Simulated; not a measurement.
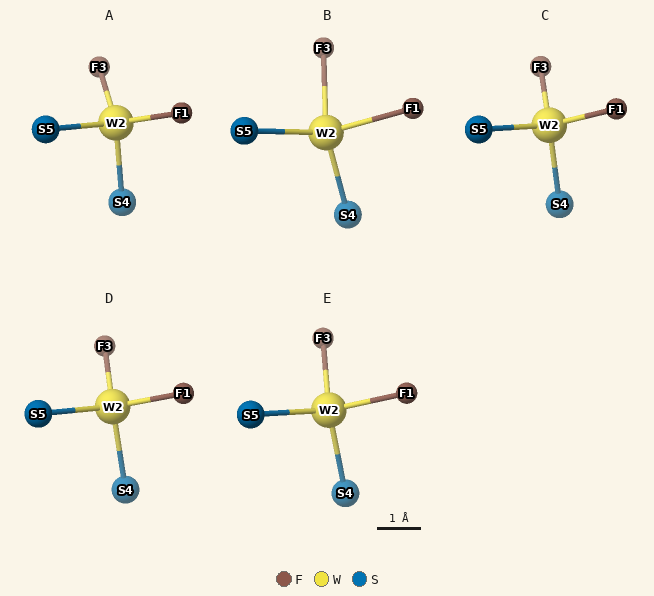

5 geometries from one relaxation of WS₂F₂ (coarse preliminary run), in shuffled order. Style: ball-and-stick. Shown at a tilt.

The start comes from a force field.

All numbers below come from RKS PBE-D4/def2-SVP. Set-up: force threshold 0.03 eV/Å; at most 200 steps.

### Order the frames from highest to lowest energy.

B, E, D, C, A. They are steps 0, 1, 2, 3, 6, at +4.349 eV, +1.343 eV, +0.481 eV, +0.102 eV relative to the last. The atom that moves furthest after the best rigid fit is F3 (0.48 Å). By element the largest moves are F 0.48 Å, S 0.47 Å, W 0.31 Å. Some distances before and after: W2–F3 2.378 → 1.866 Å, F1–W2 2.212 → 1.866 Å, W2–S5 2.355 → 2.140 Å, W2–S4 2.241 → 2.140 Å. Bond angles that change, for instance: F1–W2–F3 87.5° → 117.1°, F1–W2–S5 126.6° → 108.1°, F3–W2–S4 119.1° → 108.0°. The energy falls by 4.349 eV in 6 geometry steps. Largest force component: 4 eV/Å at the start, 0.013 eV/Å at the end.

Time and hardware: the run behind this (5 atoms in its input) took 10 s on 4 threads of Arm Neoverse V1. Command: `dft run in.yaml --threads 4 --pin off --events-out ev --progress --plain --max-ram 10444MiB`. The host was shared, and the program was a development build.
